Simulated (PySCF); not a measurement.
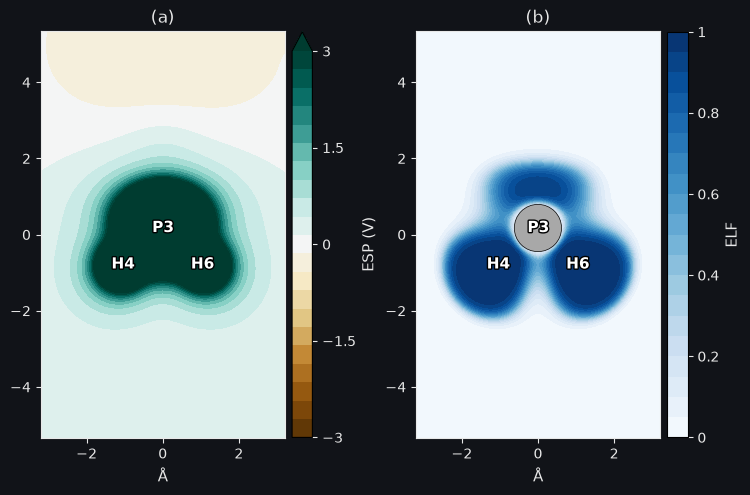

HBr···PH3 (SMILES Br.P). (a) electrostatic potential; (b) ELF on the plane of atoms H4, P3 and H6. Grey discs cover the atomic cores in the ELF map.

Geometry: PBE0-D3(BJ)/def2-TZVPD.

Theory: wB97M-D3(BJ)/def2-TZVPD, SCF density, gas phase in PySCF 2.14.0.

| atom | x (Å) | y (Å) | z (Å) |
| --- | --- | --- | --- |
| Br | -0.4408 | 0.0098 | -0.4816 |
| H | 0.5338 | -0.3141 | 0.5335 |
| P | 2.1548 | -0.8663 | 2.2324 |
| H | 3.5459 | -0.6920 | 2.0318 |
| H | 2.2717 | -2.1816 | 2.7451 |
| H | 2.1383 | -0.2431 | 3.5042 |

### Read the bonding off the picture.

The plane passes through P and H nuclei.
P–H (1.42 Å): the ELF climbs to about 1 towards the hydrogen, as it does in any bond to H.
The ELF also peaks beside P3, away from the bonds: lone-pair regions.
Outside the dense part of the complex the potential is most negative (−0.4 V) near Br1, which lies off the plane.

Timing: the PySCF run behind this (6 atoms in its input) needed 31 s (wall time) on one thread of Arm Neoverse N1, with a peak memory of 0.69 GiB. The host was shared, so the time is rough.
